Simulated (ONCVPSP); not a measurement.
# How the debl of the d channel shapes an ONCV potential for Cl, part 2 of 2

One potential is built and tested. Then the debl of the d channel is changed, to learn what it costs or gains.

ONCVPSP 4.0.1; first potential LDA (Perdew-Wang 92), scalar-relativistic. The steps go on from the part before.

### Step 6. Now with debl of the d channel (Ha) = 0.15

Contents of Cl.dat:

```
# ATOM AND REFERENCE CONFIGURATION
# atsym  z   nc   nv     iexc    psfile
  Cl 17.00    3    2  -001012      upf
#
#   n    l    f
    1    0    2.00
    2    0    2.00
    2    1    6.00
    3    0    2.00
    3    1    3.00
#
# PSEUDOPOTENTIAL AND OPTIMIZATION
# lmax
    2
#
#   l,   rc,      ep,       ncon, nbas, qcut
    0    1.35    0.00    4    7    5.70
    1    1.35    0.00    3    6    5.60
    2    1.20    0.10    4    8    6.70
#
# LOCAL POTENTIAL
# lloc, lpopt,  rc(5),   dvloc0
    4    1    1.00    0.00
#
# VANDERBILT-KLEINMAN-BYLANDER PROJECTORs
# l, nproj, debl
    0    2    3.60
    1    2    0.60
    2    3    0.15
#
# MODEL CORE CHARGE
# icmod, fcfact, rcfact
    0    0.00    0.00
#
# LOG DERIVATIVE ANALYSIS
# epsh1, epsh2, depsh
   -3.00    5.00    0.02
#
# OUTPUT GRID
# rlmax, drl
    6.00    0.01
#
# TEST CONFIGURATIONS
# ncnf
    4
# nvcnf
#   n    l    f
    2
    3    0    2.00
    3    1    5.00
#
    2
    3    0    2.00
    3    1    4.00
#
    2
    3    0    2.00
    3    1    2.00
#
    2
    3    0    1.00
    3    1    6.00
#
```

Launch:

```bash
$ oncvpsp.x < Cl.dat > Cl.out
```

What the program wrote to Cl.out (without the consistency checks and plot data):

```text
ONCVPSP  (Optimized Norm-Conservinng Vanderbilt PSeudopotential)
scalar-relativistic version 4.0.1

[... all-electron levels as in step 2 ...]

Begin loop to  construct optimized pseudo wave functions
and semi-local pseudopoentials for all angular momenta

   Wellstate for l =  0  n =  5
     eigenvalue =   1.9510
     asymptotic potential =   2.4510
     half-point radius =  2.6233

Calculating optimized projector #   1

 for l=   0

    Fraction of norm inside rc  0.473778
    Optimizing pswf for qcut=   5.69 a_B^-1,  ecut=  16.18 Ha
    Residual kinetic energy error=  1.06D-03 Ha

    Energy error per electron        Cutoff
         Ha          eV             Ha
         0.01000     0.27211       11.80
         0.00100     0.02721       16.60
         0.00010     0.00272       52.30
         0.00001     0.00027       66.12

Calculating optimized projector #   2

 for l=   0

    Fraction of norm inside rc  0.051560
    Optimizing pswf for qcut=   5.69 a_B^-1,  ecut=  16.18 Ha
    Residual kinetic energy error=  1.11D-03 Ha

    Energy error per electron        Cutoff
         Ha          eV             Ha
         0.01000     0.27211       12.13
         0.00100     0.02721       16.49
         0.00010     0.00272       35.22
         0.00001     0.00027       88.13

WARNING wellstate: negative energy specified for n= 4 l=  1
WARNING scattering state with energy  0.25000000
WARNING will be used for the first projector

   Wellstate for l =  1  n =  5
     eigenvalue =   0.2500
     asymptotic potential =   0.7500
     half-point radius =  5.8880

Calculating optimized projector #   1

 for l=   1

    Fraction of norm inside rc  0.380271
    Optimizing pswf for qcut=   5.60 a_B^-1,  ecut=  15.66 Ha
    Residual kinetic energy error=  3.13D-04 Ha

    Energy error per electron        Cutoff
         Ha          eV             Ha
         0.01000     0.27211        5.81
         0.00100     0.02721        8.90
         0.00010     0.00272       31.29
         0.00001     0.00027       63.97

Calculating optimized projector #   2

 for l=   1

    Fraction of norm inside rc  0.054763
    Optimizing pswf for qcut=   5.60 a_B^-1,  ecut=  15.66 Ha
    Residual kinetic energy error=  1.15D-04 Ha

    Energy error per electron        Cutoff
         Ha          eV             Ha
         0.01000     0.27211        5.34
         0.00100     0.02721        7.59
         0.00010     0.00272       16.47
         0.00001     0.00027       83.27

WARNING wellstate: moderately localized bound state found for n= 3 l=  2
WARNING scattering state with energy  0.05000000
WARNING will be used for the first projector

   Wellstate for l =  2  n =  4
     eigenvalue =   0.0500
     asymptotic potential =   0.5500
     half-point radius =  4.8746

   Wellstate for l =  2  n =  4
     eigenvalue =   0.2000
     asymptotic potential =   0.7000
     half-point radius =  3.9219

   Wellstate for l =  2  n =  5
     eigenvalue =   0.3500
     asymptotic potential =   0.8500
     half-point radius =  6.7832

Calculating optimized projector #   1

 for l=   2

    Fraction of norm inside rc  0.093345
    Optimizing pswf for qcut=   6.69 a_B^-1,  ecut=  22.38 Ha
    Residual kinetic energy error=  6.22D-03 Ha

    Energy error per electron        Cutoff
         Ha          eV             Ha
         0.01000     0.27211       20.26
         0.00100     0.02721       72.41
         0.00010     0.00272      155.26
         0.00001     0.00027      177.91

Calculating optimized projector #   2

 for l=   2

    Fraction of norm inside rc  0.109598
    Optimizing pswf for qcut=   6.69 a_B^-1,  ecut=  22.38 Ha
    Residual kinetic energy error=  7.12D-03 Ha

    Energy error per electron        Cutoff
         Ha          eV             Ha
         0.01000     0.27211       20.96
         0.00100     0.02721       73.59
         0.00010     0.00272      204.18
         0.00001     0.00027      233.04

Calculating optimized projector #   3

 for l=   2

    Fraction of norm inside rc  0.061929
    Optimizing pswf for qcut=   6.69 a_B^-1,  ecut=  22.38 Ha
    Residual kinetic energy error=  5.16D-03 Ha

    Energy error per electron        Cutoff
         Ha          eV             Ha
         0.01000     0.27211       19.30
         0.00100     0.02721      171.28
         0.00010     0.00272      211.52
         0.00001     0.00027      257.34

Construct Vanderbilt / Kleinmman-Bylander projectors

B matrix Hermiticity error, ll=   0
   1   2   -2.1968E-04

  Orthonormal projector coefficients  9.9176E+00  1.1358E+00

B matrix Hermiticity error, ll=   1
   1   2   -6.0764E-05

  Orthonormal projector coefficients  4.1337E+00  7.6287E-01

B matrix Hermiticity error, ll=   2
   1   2   -3.7573E-06
   1   3    5.7725E-06
   2   3    3.1972E-06

  Orthonormal projector coefficients -1.8226E+02 -5.0100E+01 -3.7069E+00

Pseudoatom total energy  -13.478932

Diagnostic tests using Vanderbilt-Kleinman-Bylander pseudopotentials
  1 or more projectors used as specified by nproj input data

   l    rcore       rmatch      e in        delta e   norm test  slope test

   0   1.3548664   1.3960031  -1.6489797  -0.0000107   1.0000551   1.0000903
   0   1.3548664   1.3960031   1.9510203   0.0000036   1.0003236   1.0003236

   1   1.3548664   1.3960031  -1.1673222   0.0000193   1.0000436   1.0005118
   1   1.3548664   1.3960031   0.2500000   0.0001264   1.0001638   1.0001638

   2   1.2020897   1.2385877   0.0500000   0.0000258   1.0001201   1.0001201
   2   1.2020897   1.2385877   0.2000000   0.0000259   1.0001262   1.0001262
   2   1.2020897   1.2385877   0.3500000   0.0000257   1.0001325   1.0001325

 Testing for bound ghosts
   n   l    E NL Schr. Eq   E Basis Diag.   E Cutoff

   1   0       -1.648990       -1.646823    101.89

   2   1       -1.167303       -1.159776     83.34

       2                      -49.432607    305.94  WARNING - GHOST(-)
       2                       -0.429335    305.94  WARNING - GHOST(-)

 Testing for highly-localized positive-energy ghosts
       l    <radius>/rc     E Basis Diag.   E Cutoff

       2        0.671966       93.837561    305.94  WARNING - GHOST(+)

Test configuration 0

   n   l     f        eae           eps        diff
   1   0  2.0000 -101.81734296
   2   0  2.0000  -10.27348104
   2   1  6.0000   -8.06855908
   3   0  2.0000   -1.64897966   -1.64899036   -1.07D-05
   3   1  3.0000   -1.16732224   -1.16730290    1.93D-05

    Total energies and differences
      AE_ref= -4.58665684D+02  AE_tst= -4.58665684D+02  dif=  0.00D+00
      PS_ref= -1.34789321D+01  PS_tst= -1.34789321D+01  dif=  7.11D-15
      PSP excitation error= -7.11D-15

Test configuration 1

   n   l     f        eae           eps        diff
   1   0  2.0000 -100.76402310
   2   0  2.0000   -9.25055455
   2   1  6.0000   -7.04205294
   3   0  2.0000   -0.76043264   -0.76104771   -6.15D-04
   3   1  5.0000   -0.31977735   -0.32010566   -3.28D-04

    Total energies and differences
      AE_ref= -4.58665684D+02  AE_tst= -4.60117130D+02  dif= -1.45D+00
      PS_ref= -1.34789321D+01  PS_tst= -1.49312865D+01  dif= -1.45D+00
      PSP excitation error=  9.09D-04

Test configuration 2

   n   l     f        eae           eps        diff
   1   0  2.0000 -101.24470841
   2   0  2.0000   -9.72090629
   2   1  6.0000   -7.51365095
   3   0  2.0000   -1.17825660   -1.17896501   -7.08D-04
   3   1  4.0000   -0.71696583   -0.71747860   -5.13D-04

    Total energies and differences
      AE_ref= -4.58665684D+02  AE_tst= -4.59603778D+02  dif= -9.38D-01
      PS_ref= -1.34789321D+01  PS_tst= -1.44174351D+01  dif= -9.39D-01
      PSP excitation error=  4.10D-04

Test configuration 3

   n   l     f        eae           eps        diff
   1   0  2.0000 -102.47353761
   2   0  2.0000  -10.89837443
   2   1  6.0000   -8.69703485
   3   0  2.0000   -2.16254573   -2.16026041    2.29D-03
   3   1  2.0000   -1.66166094   -1.65956932    2.09D-03

    Total energies and differences
      AE_ref= -4.58665684D+02  AE_tst= -4.57254675D+02  dif=  1.41D+00
      PS_ref= -1.34789321D+01  PS_tst= -1.20687044D+01  dif=  1.41D+00
      PSP excitation error=  7.81D-04

Test configuration 4

   n   l     f        eae           eps        diff
   1   0  2.0000 -100.81191009
   2   0  2.0000   -9.29880073
   2   1  6.0000   -7.08935939
   3   0  1.0000   -0.78438319   -0.78474094   -3.58D-04
   3   1  6.0000   -0.33937984   -0.33964928   -2.69D-04

    Total energies and differences
      AE_ref= -4.58665684D+02  AE_tst= -4.59674278D+02  dif= -1.01D+00
      PS_ref= -1.34789321D+01  PS_tst= -1.44882381D+01  dif= -1.01D+00
      PSP excitation error=  7.12D-04
```

Run time: 3.3 s. Hardware: 1 thread, shared host.

The projector energies used in the p channel were -1.167, 0.250 Ha; the program set a typed value aside. The projector energies used in the d channel were 0.050, 0.200, 0.350 Ha; the program set a typed value aside.

The tests as a table, with energies relative to 3s2 3p3.

```csv
valence configuration,charge,ΔE all-electron (eV),error AE − PS (meV)
3s2 3p5,0,-39.496,+25
3s2 3p4,+1,-25.527,+11
3s2 3p2,+3,38.396,+21
3s1 3p6,0,-27.445,+19
```

With this change the loose cutoff stays at 17 Ha, the largest test error stays at +25 meV and a bound ghost remains (d).

### Step 7. Changed: debl of the d channel (Ha) = 5.45

Edit Cl.dat of step 6 so:

```diff
@@ -28,3 +28,3 @@
     1    2    0.60
-    2    3    0.15
+    2    3    5.45
 #
```

Launch:

```bash
$ oncvpsp.x < Cl.dat > Cl.out
```

Output in Cl.out (without the consistency checks and plot data):

```text
ONCVPSP  (Optimized Norm-Conservinng Vanderbilt PSeudopotential)
scalar-relativistic version 4.0.1

[... all-electron levels as in step 2 ...]

Begin loop to  construct optimized pseudo wave functions
and semi-local pseudopoentials for all angular momenta

   Wellstate for l =  0  n =  5
     eigenvalue =   1.9510
     asymptotic potential =   2.4510
     half-point radius =  2.6233

Calculating optimized projector #   1

 for l=   0

    Fraction of norm inside rc  0.473778
    Optimizing pswf for qcut=   5.69 a_B^-1,  ecut=  16.18 Ha
    Residual kinetic energy error=  1.06D-03 Ha

    Energy error per electron        Cutoff
         Ha          eV             Ha
         0.01000     0.27211       11.80
         0.00100     0.02721       16.60
         0.00010     0.00272       52.30
         0.00001     0.00027       66.12

Calculating optimized projector #   2

 for l=   0

    Fraction of norm inside rc  0.051560
    Optimizing pswf for qcut=   5.69 a_B^-1,  ecut=  16.18 Ha
    Residual kinetic energy error=  1.11D-03 Ha

    Energy error per electron        Cutoff
         Ha          eV             Ha
         0.01000     0.27211       12.13
         0.00100     0.02721       16.49
         0.00010     0.00272       35.22
         0.00001     0.00027       88.13

WARNING wellstate: negative energy specified for n= 4 l=  1
WARNING scattering state with energy  0.25000000
WARNING will be used for the first projector

   Wellstate for l =  1  n =  5
     eigenvalue =   0.2500
     asymptotic potential =   0.7500
     half-point radius =  5.8880

Calculating optimized projector #   1

 for l=   1

    Fraction of norm inside rc  0.380271
    Optimizing pswf for qcut=   5.60 a_B^-1,  ecut=  15.66 Ha
    Residual kinetic energy error=  3.13D-04 Ha

    Energy error per electron        Cutoff
         Ha          eV             Ha
         0.01000     0.27211        5.81
         0.00100     0.02721        8.90
         0.00010     0.00272       31.29
         0.00001     0.00027       63.97

Calculating optimized projector #   2

 for l=   1

    Fraction of norm inside rc  0.054763
    Optimizing pswf for qcut=   5.60 a_B^-1,  ecut=  15.66 Ha
    Residual kinetic energy error=  1.15D-04 Ha

    Energy error per electron        Cutoff
         Ha          eV             Ha
         0.01000     0.27211        5.34
         0.00100     0.02721        7.59
         0.00010     0.00272       16.47
         0.00001     0.00027       83.27

WARNING wellstate: moderately localized bound state found for n= 3 l=  2
WARNING scattering state with energy  0.05000000
WARNING will be used for the first projector

   Wellstate for l =  2  n =  4
     eigenvalue =   0.0500
     asymptotic potential =   0.5500
     half-point radius =  4.8746

   Wellstate for l =  2  n =  6
     eigenvalue =   5.5000
     asymptotic potential =   6.0000
     half-point radius =  2.6399

   Wellstate for l =  2  n =  7
     eigenvalue =  10.9500
     asymptotic potential =  11.4500
     half-point radius =  2.3893

Calculating optimized projector #   1

 for l=   2

    Fraction of norm inside rc  0.093345
    Optimizing pswf for qcut=   6.69 a_B^-1,  ecut=  22.38 Ha
    Residual kinetic energy error=  6.22D-03 Ha

    Energy error per electron        Cutoff
         Ha          eV             Ha
         0.01000     0.27211       20.26
         0.00100     0.02721       72.41
         0.00010     0.00272      155.26
         0.00001     0.00027      177.91

Calculating optimized projector #   2

 for l=   2

    Fraction of norm inside rc  0.048886
    Optimizing pswf for qcut=   6.69 a_B^-1,  ecut=  22.38 Ha
    Residual kinetic energy error=  7.29D-02 Ha

    Energy error per electron        Cutoff
         Ha          eV             Ha
         0.01000     0.27211       32.11
         0.00100     0.02721       68.41
         0.00010     0.00272      172.37
         0.00001     0.00027      202.93

Calculating optimized projector #   3

 for l=   2

    Fraction of norm inside rc  0.047596
    Optimizing pswf for qcut=   6.69 a_B^-1,  ecut=  22.38 Ha
    Residual kinetic energy error=  3.24D-01 Ha

    Energy error per electron        Cutoff
         Ha          eV             Ha
         0.01000     0.27211       41.47
         0.00100     0.02721       82.48
         0.00010     0.00272      251.51
         0.00001     0.00027      282.39

Construct Vanderbilt / Kleinmman-Bylander projectors

B matrix Hermiticity error, ll=   0
   1   2   -2.1968E-04

  Orthonormal projector coefficients  9.9176E+00  1.1358E+00

B matrix Hermiticity error, ll=   1
   1   2   -6.0764E-05

  Orthonormal projector coefficients  4.1337E+00  7.6287E-01

B matrix Hermiticity error, ll=   2
   1   2   -1.1279E-04
   1   3    3.0256E-05
   2   3    1.5905E-04

  Orthonormal projector coefficients -6.4914E+01 -6.8844E+00 -3.8243E+00

Pseudoatom total energy  -13.478932

Diagnostic tests using Vanderbilt-Kleinman-Bylander pseudopotentials
  1 or more projectors used as specified by nproj input data

   l    rcore       rmatch      e in        delta e   norm test  slope test

   0   1.3548664   1.3960031  -1.6489797  -0.0000107   1.0000551   1.0000903
   0   1.3548664   1.3960031   1.9510203   0.0000036   1.0003236   1.0003236

   1   1.3548664   1.3960031  -1.1673222   0.0000193   1.0000436   1.0005118
   1   1.3548664   1.3960031   0.2500000   0.0001264   1.0001638   1.0001638

   2   1.2020897   1.2385877   0.0500000  -0.0000087   1.0001063   1.0001063
   2   1.2020897   1.2385877   5.5000000   0.0001138   1.0002665   1.0002665
   2   1.2020897   1.2385877  10.9500000   0.0002987   1.0008034   1.0008034

 Testing for bound ghosts
   n   l    E NL Schr. Eq   E Basis Diag.   E Cutoff

   1   0       -1.648990       -1.646823    101.89

   2   1       -1.167303       -1.159776     83.34

   3   2       -0.517775       -0.429370    305.94

 Testing for highly-localized positive-energy ghosts
       l    <radius>/rc     E Basis Diag.   E Cutoff

       2        0.918035       92.964165    305.94  WARNING - GHOST(+)

Test configuration 0

   n   l     f        eae           eps        diff
   1   0  2.0000 -101.81734296
   2   0  2.0000  -10.27348104
   2   1  6.0000   -8.06855908
   3   0  2.0000   -1.64897966   -1.64899036   -1.07D-05
   3   1  3.0000   -1.16732224   -1.16730290    1.93D-05

    Total energies and differences
      AE_ref= -4.58665684D+02  AE_tst= -4.58665684D+02  dif=  0.00D+00
      PS_ref= -1.34789321D+01  PS_tst= -1.34789321D+01  dif=  7.11D-15
      PSP excitation error= -7.11D-15

Test configuration 1

   n   l     f        eae           eps        diff
   1   0  2.0000 -100.76402310
   2   0  2.0000   -9.25055455
   2   1  6.0000   -7.04205294
   3   0  2.0000   -0.76043264   -0.76104771   -6.15D-04
   3   1  5.0000   -0.31977735   -0.32010566   -3.28D-04

    Total energies and differences
      AE_ref= -4.58665684D+02  AE_tst= -4.60117130D+02  dif= -1.45D+00
      PS_ref= -1.34789321D+01  PS_tst= -1.49312865D+01  dif= -1.45D+00
      PSP excitation error=  9.09D-04

Test configuration 2

   n   l     f        eae           eps        diff
   1   0  2.0000 -101.24470841
   2   0  2.0000   -9.72090629
   2   1  6.0000   -7.51365095
   3   0  2.0000   -1.17825660   -1.17896501   -7.08D-04
   3   1  4.0000   -0.71696583   -0.71747860   -5.13D-04

    Total energies and differences
      AE_ref= -4.58665684D+02  AE_tst= -4.59603778D+02  dif= -9.38D-01
      PS_ref= -1.34789321D+01  PS_tst= -1.44174351D+01  dif= -9.39D-01
      PSP excitation error=  4.10D-04

Test configuration 3

   n   l     f        eae           eps        diff
   1   0  2.0000 -102.47353761
   2   0  2.0000  -10.89837443
   2   1  6.0000   -8.69703485
   3   0  2.0000   -2.16254573   -2.16026041    2.29D-03
   3   1  2.0000   -1.66166094   -1.65956932    2.09D-03

    Total energies and differences
      AE_ref= -4.58665684D+02  AE_tst= -4.57254675D+02  dif=  1.41D+00
      PS_ref= -1.34789321D+01  PS_tst= -1.20687044D+01  dif=  1.41D+00
      PSP excitation error=  7.81D-04

Test configuration 4

   n   l     f        eae           eps        diff
   1   0  2.0000 -100.81191009
   2   0  2.0000   -9.29880073
   2   1  6.0000   -7.08935939
   3   0  1.0000   -0.78438319   -0.78474094   -3.58D-04
   3   1  6.0000   -0.33937984   -0.33964928   -2.69D-04

    Total energies and differences
      AE_ref= -4.58665684D+02  AE_tst= -4.59674278D+02  dif= -1.01D+00
      PS_ref= -1.34789321D+01  PS_tst= -1.44882381D+01  dif= -1.01D+00
      PSP excitation error=  7.12D-04
```

Run time: 3.2 s. Hardware: 1 thread, shared host.

The projector energies used in the p channel were -1.167, 0.250 Ha; the program set a typed value aside. The projector energies used in the d channel were 0.050, 5.500, 10.950 Ha; the program set a typed value aside.

Excitation and ionisation energies from 3s2 3p3, with the error of the potential.

| valence configuration | charge | ΔE all-electron (eV) | error AE − PS (meV) |
| --- | --- | --- | --- |
| 3s2 3p5 | 0 | -39.496 | +25 |
| 3s2 3p4 | +1 | -25.527 | +11 |
| 3s2 3p2 | +3 | 38.396 | +21 |
| 3s1 3p6 | 0 | -27.445 | +19 |

With this change the loose cutoff stays at 17 Ha, the largest test error stays at +25 meV and the bound ghost is gone.

### Step 8. Comparison

What follows sums up all 2 parts.

Cutoffs, loose and tight: the cutoffs (Ha) at which the residual kinetic energy of the hardest occupied pseudo-wave falls to 1 and 0.1 mHa per electron; empty and scattering waves don't count. The number of plane waves in a given cell goes as the cutoff to the power 3/2; it is given for the loose cutoff, relative to the first potential. Test errors are all-electron less pseudo. The phase difference is the largest within 0.5 Ha of zero, over the channels with partial waves. 2 further runs were made in the same way; their inputs and logs are not shown.

| debl of the d channel (Ha) | outcome | cutoff, loose | cutoff, tight | plane waves, relative | bound ghosts | largest test error (meV) | phase difference near zero (rad) |
| --- | --- | --- | --- | --- | --- | --- | --- |
| 0.15 | generated | 17 Ha | 52 Ha | 1.00 | d | +25 | 0.000 |
| 0.25 | generated | 17 Ha | 52 Ha | 1.00 | d | +25 | 0.000 |
| 1.1 (first) | generated | 17 Ha | 52 Ha | 1.00 | d | +25 | 0.000 |
| 3.6 | generated | 17 Ha | 52 Ha | 1.00 | d | +25 | 0.000 |
| 5.45 | generated | 17 Ha | 52 Ha | 1.00 | none | +25 | 0.000 |

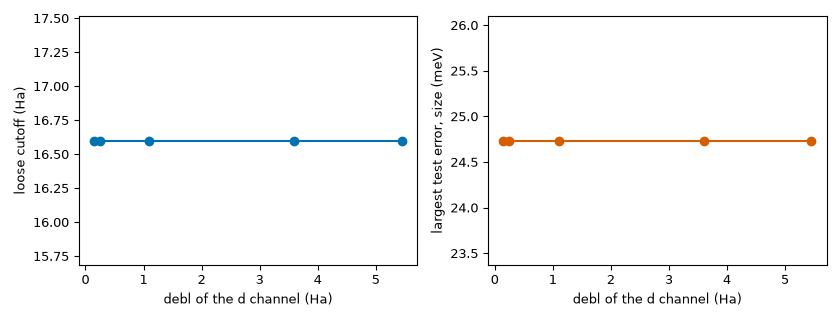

The series at a glance.

**Reading.** Over this range the loose cutoff stays at 17 Ha. Over this range the largest test error stays at 25 meV. The d channel is empty in the reference atom, so the loose and tight cutoffs don't see it. Bound ghosts show at 0.15, 0.25, 1.1, 3.6.

The first potential by itself. It has a bound ghost (d), a state that the atom doesn't have, and that rules the file out. By total energies transferability is good: the largest error is 25 meV on 39.5 eV, for 3s2 3p5. Atomic tests can pass in spite of a ghost, since they solve only for the levels asked. By its cutoff, 17 Ha for the looser tolerance, it is soft on the atom at that tolerance. The tighter tolerance needs 52 Ha, and converged work needs a cutoff nearer that. At the looser tolerance the 3s wave is the slowest; 3p needs 9 Ha. That counts occupied waves only; other projectors can need more.
